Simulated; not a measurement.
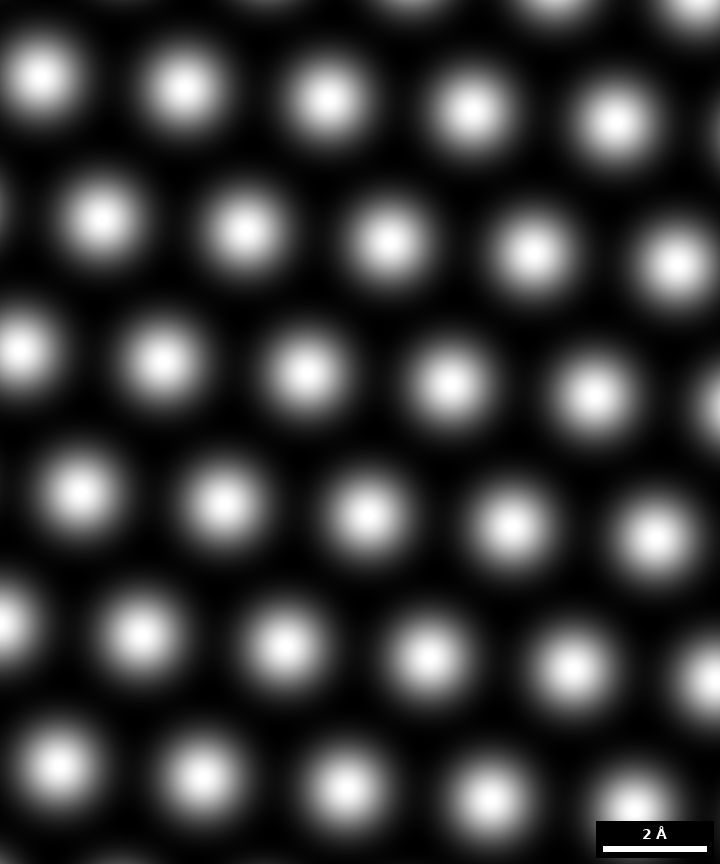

HAADF-like image of CmSi (P4/mmm, No. 123). Simulation: incoherent imaging, intensity Z^1.7 per atom, probe width 1.30 Å, thin sample. The probe carries 25 % of its weight in a tail 2.5 times as wide. Structure used: coordinates from a relaxation at fixed volume with DFT PBE+U, scalar-relativistic, plane waves, PAW; the starting structure was generated, so it need not be a known form of this composition.

```cif
data_structure
_symmetry_space_group_name_H-M 'P4/mmm'
_symmetry_Int_Tables_number 123
_cell_length_a 3.7705
_cell_length_b 3.7705
_cell_length_c 3.2979
_cell_angle_alpha 90.000
_cell_angle_beta 90.000
_cell_angle_gamma 90.000
_cell_volume 46.88
loop_
_atom_site_label
_atom_site_type_symbol
_atom_site_symmetry_multiplicity
_atom_site_Wyckoff_symbol
_atom_site_fract_x
_atom_site_fract_y
_atom_site_fract_z
_atom_site_occupancy
Cm1 Cm 1 a 0.00000 0.00000 0.00000 1
Si1 Si 1 d 0.50000 0.50000 0.50000 1
```

**Which beam direction gives this image, [102], [201], [111] or [110]? (Directions equivalent by symmetry count as one.)**

[111]. The projected cells are 1.64 × 3.77 Å, 90° for [102]; 1.51 × 3.77 Å, 90° for [201]; 2.80 × 3.01 Å, 118° for [111]; 2.67 × 3.30 Å, 90° for [110], and the image repeats as the [111] one does.

Time and hardware: the PBE+U fixed-volume relaxation behind this (4 atoms in its input) took 46 s on 2 threads (processor not recorded). The program was a development build.
